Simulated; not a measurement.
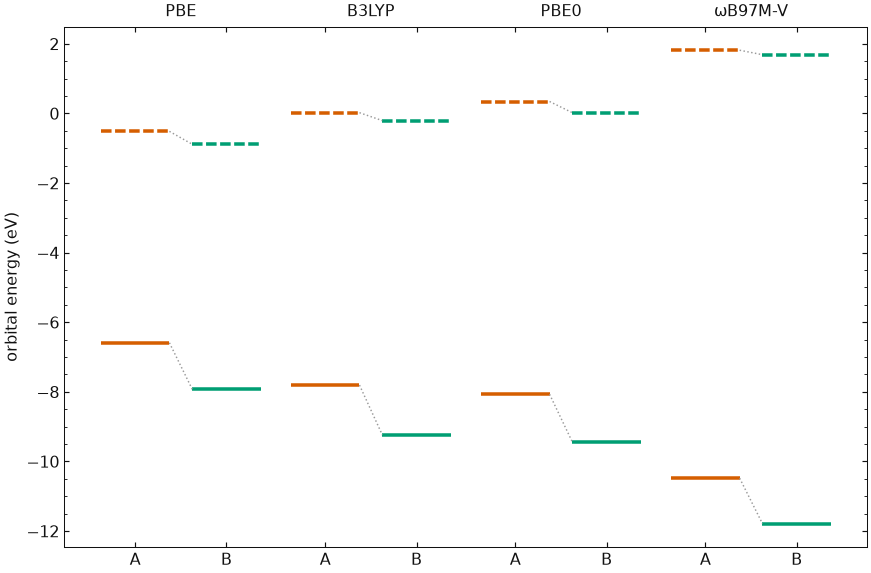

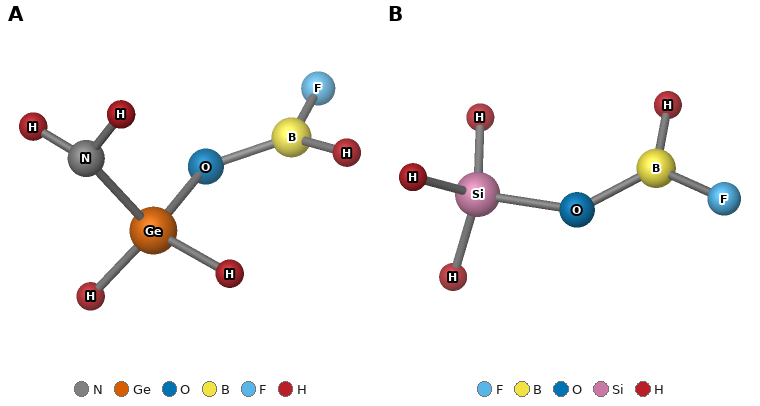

One change: A, BGeNH₅OF (SMILES [NH2][GeH2][O]BF), becomes B, BSiH₄OF (SMILES FBO[SiH3]). GeNH₄ (bound through Ge) on O is replaced by SiH₃. HOMO (solid) and LUMO (dashed) computed in def2-TZVPP at PBE0-D4/def2-TZVP geometries, both minima by their frequencies, gas phase. Empty levels above zero depend strongly on the basis.

### What does the change do to HOMO and LUMO?

PBE: the HOMO falls by 1.34 eV, the LUMO falls by 0.37 eV, and the separation goes from 6.07 to 7.04 eV. B3LYP: the HOMO falls by 1.43 eV, the LUMO falls by 0.23 eV, and the separation goes from 7.83 to 9.03 eV. PBE0: the HOMO falls by 1.38 eV, the LUMO falls by 0.32 eV, and the separation goes from 8.41 to 9.47 eV. ωB97M-V: the HOMO falls by 1.31 eV, the LUMO falls by 0.13 eV, and the separation goes from 12.30 to 13.48 eV.

### Do the functionals agree on the effect?

They agree on the direction for both levels; the HOMO shift lies between −1.43 and −1.31 eV and the LUMO shift between −0.37 and −0.13 eV, while the separations themselves differ by up to 6.4 eV between functionals.

Caveats: one conformer of each flexible molecule.
